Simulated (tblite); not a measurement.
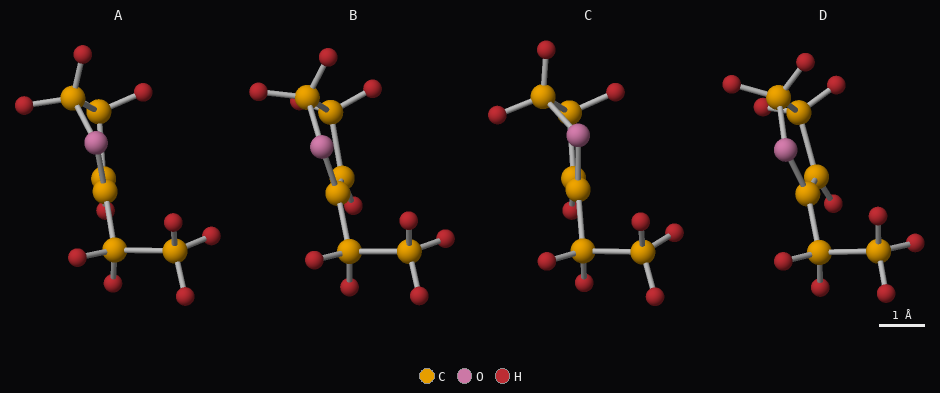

4 geometries from one relaxation of C₆H₁₀O, in shuffled order. A ball-and-stick model, seen from a free direction.

Method: GFN2-xTB geometry optimisation, gas phase (tblite). 

**Put them in the order of the run, from the start to the converged end.**

C, A, B, D. They are steps 0, 9, 23, 60, at +0.733 eV, +0.181 eV, +0.037 eV relative to the last. The O atom moves most after the best rigid fit: 0.70 Å. Largest moves by element: O 0.70 Å, H 0.69 Å, C 0.19 Å. Some distances before and after: C–H 1.133 → 1.093 Å, C–C 1.504 → 1.541 Å, C–H 1.116 → 1.088 Å, C–C 1.355 → 1.329 Å. Among the angles between lasting bonds that change: C–C–O 128.7° → 115.9°, C–C–O 98.7° → 107.4°, C–C–C 123.1° → 130.4°. Groups turn about C–O by about 50°, C–C by about 50°, C–C by about 30°. After 60 geometry steps the energy has fallen by 0.733 eV.

Time and hardware: the GFN2-xTB geometry optimisation behind this (17 atoms in its input) took 0.31 s of wall time on one thread of Intel Xeon Platinum 8488C, with a peak memory of 0.18 GiB. The host was shared with other jobs.
